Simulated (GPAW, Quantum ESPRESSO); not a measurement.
# Near-edge structure at the O K edge of Ga2O3 (C2/m), part 3 of 6

Do two independent programs agree on the O K edge of Ga2O3 (C2/m)? The same cell and functional are run with XSpectra and with GPAW.

Quantum ESPRESSO 7.5 and GPAW 26.7.0; core-hole supercells, plane-wave PAW PBE.

So far. Step 2 (Ground state of the crystal (Quantum ESPRESSO)): The mesh shows a gap of 2.43 eV, so the hole is first treated in a charged cell, without the excited electron. Step 3 (Spectrum without a core hole, O atom 5 (Quantum …): Main maxima below 24 eV (height): 5.3 eV (1.46), 6.5 eV (1.72), 7.5 eV (1.72), 9.1 eV (1.72), 10.7 eV (2.31) and 13.2 eV (0.99). A K edge sees empty p states on the absorber.

### Step 8. Spectrum with FCH, O atom 5 (Quantum ESPRESSO)

Level of this step: X-ray absorption near-edge structure, plane-wave PAW PBE, one-electron final states by a Lanczos continued fraction (Quantum ESPRESSO).

The Lanczos recursion gives the spectrum without computing empty bands; each polarisation needs a run of its own on the full k mesh. xe0 is set between filled and empty states, and states below it are cut. The file of filecore holds the core orbital, taken from the hole-free data set.

Contents of xspectra.in:

```
&input_xspectra
   calculation='xanes_dipole', edge='K'
   prefix='x', outdir='tmp', xiabs=2, xe0=9.4865
   xonly_plot=.false., x_save_file='xanes.sav'
   xniter=3000, xcheck_conv=20, xerror=0.005
   xcoordcrys=.false., xepsilon(1)=1, xepsilon(2)=0, xepsilon(3)=0
/
&plot
   xnepoint=413, xemin=-10, xemax=45, terminator=.true., cut_occ_states=.true.
   xgamma=0.4
/
&pseudos
   filecore='../O.wfc'
/
&cut_occ
   cut_desmooth=0.1, cut_stepl=0.05, cut_stepu=0.05, cut_ierror=1e-5
/
4 4 3 0 0 0
```

xspectra_1.in, as its differences from xspectra.in of step 8:

```diff
@@ -5,3 +5,3 @@
    xniter=3000, xcheck_conv=20, xerror=0.005
-   xcoordcrys=.false., xepsilon(1)=1, xepsilon(2)=0, xepsilon(3)=0
+   xcoordcrys=.false., xepsilon(1)=0, xepsilon(2)=1, xepsilon(3)=0
 /
```

xspectra_2.in, as its differences from xspectra_1.in of step 8:

```diff
@@ -5,3 +5,3 @@
    xniter=3000, xcheck_conv=20, xerror=0.005
-   xcoordcrys=.false., xepsilon(1)=0, xepsilon(2)=1, xepsilon(3)=0
+   xcoordcrys=.false., xepsilon(1)=0, xepsilon(2)=0, xepsilon(3)=1
 /
```

Launch:

```sh
$ OMP_NUM_THREADS=1 mpirun --oversubscribe --bind-to none -np 4 xspectra.x -nk 4 -in xspectra.in > xspectra.out
```

The log of the run:

```text
     [... banner and references ...]
Reading input_file

     calculation: xanes_dipole

     xepsilon  [cartesian coordinates]:   1.000000   0.000000   0.000000

     xonly_plot: FALSE
        => complete calculation: Lanczos + spectrum plot

     filecore (core-wavefunction file): ../O.wfc

     main plot parameters:
        cut_occ_states: TRUE
        gamma_mode:  constant
        -> using xgamma [eV]:  0.40
        xemin [eV]: -10.00
        xemax [eV]:  45.00
        xnepoint:  413
        xe0 [eV]:   9.486500 (energy zero read in input file)

     WARNING: variable ef_r is obsolete

                      Reading SCF save directory: x.save

     tmp/x.save/

     Exchange-correlation= PBE
                           (   1   4   3   4   0   0   0)

     G-vector sticks info

                           Getting the Fermi energy

     From SCF save directory:
        ehomo [eV]:    8.4053 (highest occupied level)
        elumo [eV]:   10.5676 (lowest occupied level)
        ef    [eV]:    8.4053

     -> ef (in eV) will be written in x_save_file

                           Energy zero of the spectrum

     -> ef will NOT be used as energy zero of the spectrum
       (because xe0 read in input file)

     G-vector sticks info

     bravais-lattice index     =            0
     lattice parameter (alat)  =      12.3690  a.u.
     unit-cell volume          =    2114.0436 (a.u.)^3
     number of atoms/cell      =           30
     number of atomic types    =            3
     number of electrons       =       264.00
     number of Kohn-Sham states=          136
     kinetic-energy cutoff     =      50.0000  Ry
     charge density cutoff     =     360.0000  Ry
     Exchange-correlation= PBE
                           (   1   4   3   4   0   0   0)

     celldm(1)=  12.368967  celldm(2)=   0.000000  celldm(3)=   0.000000
     celldm(4)=   0.000000  celldm(5)=   0.000000  celldm(6)=   0.000000

     crystal axes: (cart. coord. in units of alat)
               a(1) = (   0.211751  -0.464007  -0.860151 )
               a(2) = (  -0.721274   0.232003  -0.860151 )
               a(3) = (   0.933025   0.696010   0.000000 )

     reciprocal axes: (cart. coord. in units 2 pi/alat)
               b(1) = (  0.535891 -0.718380 -0.643133 )
               b(2) = ( -0.535891  0.718380 -0.519454 )
               b(3) = (  0.535891  0.718380 -0.255604 )

     PseudoPot. #1 for Ga:     Pseudo is Projector augmented-wave + core cor, Zval = 13.0

     ../pp/O.pbe-n-kjpaw-1sch.UPF
     Pseudo is Projector augmented-wave + core cor, Zval =  7.0
     Shape of augmentation charge: PSQ
     Using radial grid of 1095 points,  4 beta functions with:
                l(1) =   0
                l(2) =   0
                l(3) =   1
                l(4) =   1
     Q(r) pseudized with 0 coefficients

     ../pp/O.pbe-n-kjpaw.UPF
     Pseudo is Projector augmented-wave + core cor, Zval =  6.0
     Shape of augmentation charge: PSQ
     Using radial grid of 1095 points,  4 beta functions with:
                l(1) =   0
                l(2) =   0
                l(3) =   1
                l(4) =   1
     Q(r) pseudized with 0 coefficients

     atomic species   valence    mass     pseudopotential
     Ga               13.00     1.00000     Ga( 1.00)
     O0                7.00     1.00000     O ( 1.00)
     O                 6.00     1.00000     O ( 1.00)

     No symmetry found

   Cartesian axes

     site n.     atom                  positions (alat units)
         1        Ga     tau(   1) = (  -0.0178227  -0.2320035  -1.1302551  )
         2        Ga     tau(   2) = (  -0.0178227   0.2320035  -1.1302551  )
         3        Ga     tau(   3) = (   0.7034516   0.4640070  -0.2701045  )
         4        Ga     tau(   4) = (   0.4413244   0.2320035  -0.5900461  )
         5        Ga     tau(   5) = (   0.4413244   0.6960105  -0.5900461  )
[...]
10        Ga     tau(  10) = (   0.4241220   0.4640070  -1.0368256  )
[...]
k(    3) = (   0.3572608   0.4789200  -0.1704026), wk =   0.0416667
        k(    4) = (  -0.1339728   0.1795950  -0.1298635), wk =   0.0416667
        k(    5) = (   0.0446576   0.4190550  -0.2150648), wk =   0.0416667
[...]
k(   46) = (   0.0000000  -0.0000000  -0.8719403), wk =   0.0416667
        k(   47) = (   0.1786304   0.2394600  -0.9571416), wk =   0.0416667
        k(   48) = (   0.3572608   0.4789200  -1.0423430), wk =   0.0416667

     Dense  grid:   243865 G-vectors     FFT dimensions: (  75,  90,  90)

     Smooth grid:   100969 G-vectors     FFT dimensions: (  60,  64,  72)

     The potential is recalculated from file :
     tmp/x.save/charge-density

     Starting wfcs are  180 atomic wfcs
     Checking if some PAW data can be deallocated...

               Reading core wavefunction file for the absorbing atom

     ../O.wfc successfully read

                              Attributing the PAW radii
                     for the absorbing atom [units: Bohr radius]

        PAW proj 1: r_paw(l= 0)= 1.95  (1.5*r_cut)
        PAW proj 2: r_paw(l= 0)= 1.95  (1.5*r_cut)
        PAW proj 3: r_paw(l= 1)= 2.03  (1.5*r_cut)
        PAW proj 4: r_paw(l= 1)= 2.03  (1.5*r_cut)

        NB: The calculation will not necessary use all these r_paw values.
            - For a edge in the electric-dipole approximation,
              only the r_paw(l=1) values are used.
            - For a K edge in the electric-quadrupole approximation,
              only the r_paw(l=2) values are used.

            - For a L2 or L3 edge in the electric-quadrupole approximation,

              all projectors (s, p and d) are used.

                          Starting XANES calculation
                     in the electric dipole approximation

     Method of calculation based on the Lanczos recursion algorithm
        - STEP 1: Construction of a kpoint-dependent Lanczos basis,
          in which the Hamiltonian is tridiagonal (each 'iter'
          corresponds to the calculation of one more Lanczos vector)
        - STEP 2: Calculation of the cross-section as a continued fraction
          averaged over the k-points.

     ... Begin STEP 1 ...

        Radial transition matrix element(s) used in the calculation of the
        initial vector of the Lanczos basis (|tilde{phi}_abs> normalized)
        | For PAW proj. (l=1) #1: radial matrix element =   0.158955460
        | For PAW proj. (l=1) #2: radial matrix element =   0.203554481

NB: the    12 k-point are not all listed below because npool=  4
        |-------------------------------------------------------------
        ! k-point #     1:  ( 0.0000,  0.0000, -0.0000),  0.0417,   1
        |-------------------------------------------------------------
 okvan= T
        |   Norm of the initial Lanczos vector: 0.10978362E+00
        |   Estimated error at iter     20:   1.00517134
        |   Estimated error at iter     40:   0.33134235
        |   Estimated error at iter     60:   0.59674020
        |   Estimated error at iter     80:   0.43310961
        |   Estimated error at iter    100:   0.23694896
[...]
!   => CONVERGED at iter    600 with error=  0.00415013
        |-------------------------------------------------------------
        ! k-point #     2:  ( 0.1786,  0.2395, -0.0852),  0.0417,   1
        |-------------------------------------------------------------
 okvan= T
        |   Norm of the initial Lanczos vector: 0.10979400E+00
[...]
!   => CONVERGED at iter    600 with error=  0.00412187
        |-------------------------------------------------------------
     [... 9 further k-points ...]
        ! k-point #    12:  (-0.0447,  1.0177, -0.5600),  0.0417,   1
        |-------------------------------------------------------------
 okvan= T
        |   Norm of the initial Lanczos vector: 0.10979713E+00
[...]
|   Estimated error at iter    660:   0.01045689
        |   Estimated error at iter    680:   0.00715170
        |   Estimated error at iter    700:   0.00726729
        !   => CONVERGED at iter    720 with error=  0.00352196

     Results of STEP 1 successfully written in x_save_file
     x_save_file name:
     ->  xanes.sav
     x_save_file version:  2

     ... End STEP 1 ...

     ... Begin STEP 2 ...

     The spectrum is calculated using the following parameters:
        xe0 [eV]:    9.4865
        the occupied states are elimintate from the spectrum
        xemin [eV]: -10.00
        xemax [eV]:  45.00
        xnepoint:  413
        constant broadening parameter [eV]:    0.400
        Core level energy [eV]:  -543.1
         (from electron binding energy of neutral atoms in X-ray data booklet)

     Cross-section successfully written in xanes.dat

     ... End STEP 2 ...

                                END JOB XSpectra
```

It took 11 min on 4 MPI ranks of Arm Neoverse V1, shared host; peak memory 0.29 GiB.

The O K spectrum, O atom 5, full core hole (charged cell) (energy from the lowest empty level; intensity scaled to a mean of 1 over the first 20 eV; the points at xe0, where the cut of filled states can leave a spike, are interpolated; polarised curves are means over the symmetry-equivalent atoms):

```tsv
E (eV)	isotropic	ε ∥ x	ε ∥ y	ε ∥ z
-2.0	0.04	0.05	0.05	0.02
-0.5	0.08	0.10	0.09	0.04
1.0	0.24	0.37	0.25	0.09
2.5	1.02	1.56	1.21	0.28
4.0	2.13	2.68	3.16	0.54
5.5	1.71	1.63	2.59	0.91
7.0	1.52	1.51	1.40	1.66
8.5	1.32	1.43	1.32	1.23
10.0	1.53	1.98	1.16	1.44
11.5	0.76	0.69	0.62	0.98
13.0	0.64	0.62	0.51	0.81
14.5	0.50	0.45	0.48	0.58
16.0	0.66	0.67	0.61	0.69
17.5	0.53	0.46	0.43	0.72
19.0	0.49	0.49	0.50	0.48
20.5	0.43	0.35	0.50	0.43
22.0	0.51	0.45	0.60	0.47
23.5	0.56	0.48	0.68	0.52
25.0	0.59	0.45	0.69	0.63
26.5	0.78	0.63	0.92	0.78
28.0	1.06	1.01	1.30	0.86
29.5	1.46	1.59	1.48	1.32
31.0	1.23	1.41	0.88	1.40
```

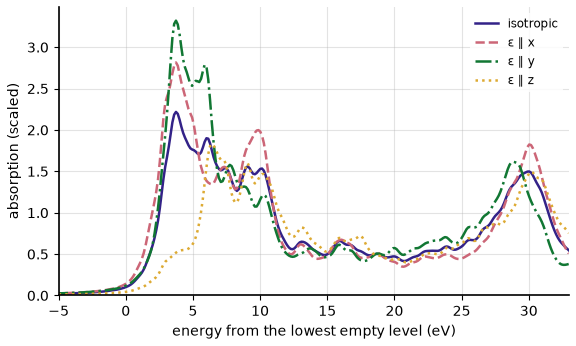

The O K edge, O atom 5, full core hole (charged cell): main maxima at 3.7, 6.0 and 9.1 eV.

Main maxima below 24 eV (height): 3.7 eV (2.22), 6.0 eV (1.90), 9.1 eV (1.56), 10.1 eV (1.53), 13.1 eV (0.65) and 15.9 eV (0.66). 

The hole costs E(hole) − E(ground) = 528.22 eV, and the lowest empty level of the hole cell lies at 10.57 eV, which puts the zero at 538.78 eV. One term is added: -8.91 eV, since the hole is spin-paired here and a spin-polarised one costs that much less in the free atom (computed apart). The photon energy is then 529.87 eV. The functional and the charged cell's background leave an error of a few eV in such absolute values.

### Step 9. Another broadening

The final state's lifetime shortens with energy, so measured features broaden above the edge; the saved Lanczos coefficients are redrawn with a width that grows.

Contents of xspectra_plot.in:

```
&input_xspectra
   calculation='xanes_dipole', edge='K'
   prefix='x', outdir='tmp', xiabs=2, xe0=9.4865
   xonly_plot=.true., x_save_file='xanes.sav'
   xniter=3000, xcheck_conv=20, xerror=0.005
   xcoordcrys=.false., xepsilon(1)=1, xepsilon(2)=0, xepsilon(3)=0
/
&plot
   xnepoint=413, xemin=-10, xemax=45, terminator=.true., cut_occ_states=.true.
   gamma_mode='variable', gamma_energy(1)=4, gamma_energy(2)=25, gamma_value(1)=0.3, gamma_value(2)=2.5
/
&pseudos
   filecore='../O.wfc'
/
&cut_occ
   cut_desmooth=0.1, cut_stepl=0.05, cut_stepu=0.05, cut_ierror=1e-5
/
4 4 3 0 0 0
```

Launch:

```sh
$ OMP_NUM_THREADS=1 xspectra.x -in xspectra_plot.in > xspectra_plot.out
```

The log of the run:

```text
     [... banner and references ...]
Reading input_file
     -------------------------------------------------------------------------

     calculation: xanes_dipole

     xonly_plot: TRUE
        => only the spectrum plot

     main plot parameters:
        cut_occ_states: TRUE
        gamma_mode:  variable
        -> first, constant up to point ( 4.00, 0.30) [eV]
        -> then, linear up to point (25.00, 2.50) [eV]
        -> finally, constant up to xemax
        xemin [eV]: -10.00
        xemax [eV]:  45.00
        xnepoint:  413
[...]
xemin [eV]: -10.00
        xemax [eV]:  45.00
        xnepoint:  413
        energy-dependent broadening parameter:
         -> first, constant up to point ( 4.00, 0.30) [eV]
         -> then, linear up to point (25.00, 2.50) [eV]
         -> finally, constant up to xemax
        Core level energy [eV]:  -543.1
         (from electron binding energy of neutral atoms in X-ray data booklet)

     Cross-section successfully written in xanes.dat

     -------------------------------------------------------------------------
                                END JOB XSpectra
     -------------------------------------------------------------------------
[key lines of the parts left out:]
Fermi level [eV]:   8.4053
```

Run time: 3.6 s. Hardware: 1 MPI rank; peak memory 0.05 GiB.

With a Lorentzian half width 0.3 eV up to 4 eV, rising linearly to 2.5 eV at 25 eV (counted from xe0, 1.1 eV below the zero used here), the maxima are 3.7 eV (2.25) and 6.0 eV (1.76).

### Step 10. Supercell with XCH, O atom 5 (Quantum ESPRESSO)

The holes are 6.5 Å apart. The excited electron is kept in the cell, where it fills the lowest empty states and screens the hole.

Changed against the first core-hole run: core hole to XCH.

Contents of scf.in:

```
&control
   calculation='scf', prefix='x', pseudo_dir='../pp', outdir='tmp', tprnfor=.true.
/
&system
   ibrav=0, nat=30, ntyp=3, nbnd=164
   ecutwfc=50, ecutrho=360
   occupations='smearing', smearing='gaussian', degauss=0.003
/
&electrons
   conv_thr=3.0e-07, electron_maxstep=120
   mixing_beta=0.5
/
ATOMIC_SPECIES
Ga 1.0 Ga.pbe-dnl-kjpaw.UPF
O0 1.0 O.pbe-n-kjpaw-1sch.UPF
O 1.0 O.pbe-n-kjpaw.UPF
CELL_PARAMETERS angstrom
  1.38598890 -3.03710000 -5.63000874
  -4.72101110 1.51855000 -5.63000874
  6.10700000 4.55565000 0.00000000
ATOMIC_POSITIONS crystal
Ga   0.88402000 0.43000000 0.11268000
Ga   0.55068667 0.76333333 0.44601333
Ga   0.21735333 0.09666667 0.77934667
Ga   0.44931333 0.23666667 0.55398667
Ga   0.11598000 0.57000000 0.88732000
Ga   0.78264667 0.90333333 0.22065333
Ga   0.77256667 0.02203333 0.84103333
Ga   0.43923333 0.35536667 0.17436667
Ga   0.10590000 0.68870000 0.50770000
Ga   0.56076667 0.64463333 0.82563333
Ga   0.22743333 0.97796667 0.15896667
Ga   0.89410000 0.31130000 0.49230000
O0   0.00850000 0.24810000 0.25630000
O    0.67516667 0.58143333 0.58963333
O    0.34183333 0.91476667 0.92296667
O    0.32483333 0.41856667 0.41036667
O    0.99150000 0.75190000 0.74370000
O    0.65816667 0.08523333 0.07703333
O    0.53550000 0.02770000 0.68110000
O    0.20216667 0.36103333 0.01443333
O    0.86883333 0.69436667 0.34776667
O    0.79783333 0.63896667 0.98556667
O    0.46450000 0.97230000 0.31890000
O    0.13116667 0.30563333 0.65223333
O    0.24203333 0.86776667 0.53876667
O    0.90870000 0.20110000 0.87210000
O    0.57536667 0.53443333 0.20543333
O    0.09130000 0.79890000 0.12790000
O    0.75796667 0.13223333 0.46123333
O    0.42463333 0.46556667 0.79456667
K_POINTS automatic
3 3 3 0 0 0
```

Launch:

```sh
$ OMP_NUM_THREADS=1 mpirun --oversubscribe --bind-to none -np 4 pw.x -nk 4 -in scf.in > scf.out
```

The log of the run:

```text
     [... banner and references ...]
[banner, memory and clock lines left out]
G-vector sticks info

     bravais-lattice index     =            0
     lattice parameter (alat)  =      12.3690  a.u.
     unit-cell volume          =    2114.0436 (a.u.)^3
     number of atoms/cell      =           30
     number of atomic types    =            3
     number of electrons       =       265.00
     number of Kohn-Sham states=          164
     kinetic-energy cutoff     =      50.0000  Ry
     charge density cutoff     =     360.0000  Ry
     scf convergence threshold =      3.0E-07
     mixing beta               =       0.5000
     number of iterations used =            8  plain     mixing
     Exchange-correlation= SLA  PW   PBX  PBC
                           (   1   4   3   4   0   0   0)

     celldm(1)=  12.368967  celldm(2)=   0.000000  celldm(3)=   0.000000
     celldm(4)=   0.000000  celldm(5)=   0.000000  celldm(6)=   0.000000

     crystal axes: (cart. coord. in units of alat)
               a(1) = (   0.211751  -0.464007  -0.860151 )
               a(2) = (  -0.721274   0.232003  -0.860151 )
               a(3) = (   0.933025   0.696010   0.000000 )

     reciprocal axes: (cart. coord. in units 2 pi/alat)
               b(1) = (  0.535891 -0.718380 -0.643133 )
               b(2) = ( -0.535891  0.718380 -0.519454 )
               b(3) = (  0.535891  0.718380 -0.255604 )

     PseudoPot. #1 for Ga:     Pseudo is Projector augmented-wave + core cor, Zval = 13.0

     ../pp/O.pbe-n-kjpaw-1sch.UPF
     Pseudo is Projector augmented-wave + core cor, Zval =  7.0
     Shape of augmentation charge: PSQ
[...]
Davidson diagonalization with overlap
     ethr =  2.39E-10,  avg # of iterations =  1.9

     End of self-consistent calculation

          k = 0.0000 0.0000-0.0000 ( 12593 PWs)   bands (ev):

   -14.8941 -10.5017  -9.6396  -9.5726  -9.4782  -9.4570  -9.3888  -9.2892
    -9.2520  -9.2003  -9.0683  -8.9905  -8.9380  -8.8946  -8.8696  -8.8416
    -8.6963  -8.6201  -5.3722  -5.2538  -4.9910  -4.9228  -4.9110  -4.8841
[...]
16.1440  16.4500  16.7375  17.1459  17.2221  17.3808  17.7006  17.7533
    18.1340  18.1718  18.4992  18.6305  19.3575  19.4160  19.5031  19.6816
    19.8365  20.0106  20.1378  20.3556

     [... bands of 13 further k-points ...]

     the Fermi energy is    12.2446 ev

!    total energy              =   -4096.50477592 Ry
     total all-electron energy =    -49328.005290 Ry
     estimated scf accuracy    <       0.00000012 Ry
     smearing contrib. (-TS)   =      -0.00009989 Ry
     internal energy E=F+TS    =   -4096.50467604 Ry

     The total energy is F=E-TS. E is the sum of the following terms:
     one-electron contribution =   -1232.99795685 Ry
     hartree contribution      =     880.61519915 Ry
     xc contribution           =    -661.86118765 Ry
     ewald contribution        =   -1646.49566159 Ry
     one-center paw contrib.   =   -1435.76506911 Ry

     convergence has been achieved in  11 iterations

     Forces acting on atoms (cartesian axes, Ry/au):

     atom    1 type  1   force =    -0.11808436   -0.00044867   -0.02503862
     atom    2 type  1   force =     0.00134314    0.01251631   -0.00350499
     atom    3 type  1   force =     0.00026651   -0.01198799   -0.00245308
[...]
atom   29 type  3   force =     0.00031612   -0.01271345   -0.01494304
     atom   30 type  3   force =     0.00923928   -0.00036380   -0.00095770

     Total force =     0.236522     Total SCF correction =     0.000676

     XML data file, charge density, pseudopotentials, collected wavefunctions
```

The job ended after 7.1 min (4 MPI ranks; peak memory 0.59 GiB; 28 min of CPU time).

Energy with the hole: -671141.702 eV, cores included.

### Step 11. Excitation energy, O atom 5 (Quantum ESPRESSO)

With the excited electron kept in the cell the system stays neutral, and the energy difference is an excitation energy by itself. In a small cell that electron takes up a good share of the lowest empty band, or all of one, which shifts the value from the true onset.

The total-energy difference is 539.96 eV. With the free-atom term of -8.91 eV for this edge, the photon energy is 531.05 eV.

[end of part 3 of 6]

[Banner, clock and machine lines of the logs are left out without a mark of their own.]

[Logs are printed without paths, hosts, clocks, repeated set-up lines and the standing remarks that a program may print on its own settings, such as how far it seeks lower states.]

[Hosts, paths, dates, database ids (printed as entryN), source tags and the programs' standing remarks are cut or masked in the printed files.]

[Lists of maxima count a maximum above −3 eV only where it reaches 4 % of the highest in the window and stands out from its surroundings by 2 % of it (1.5 % where it reaches 55 %); shoulders and weaker maxima are passed over, and of the rest the first, up to two pre-edge ones and the few strongest are named.]
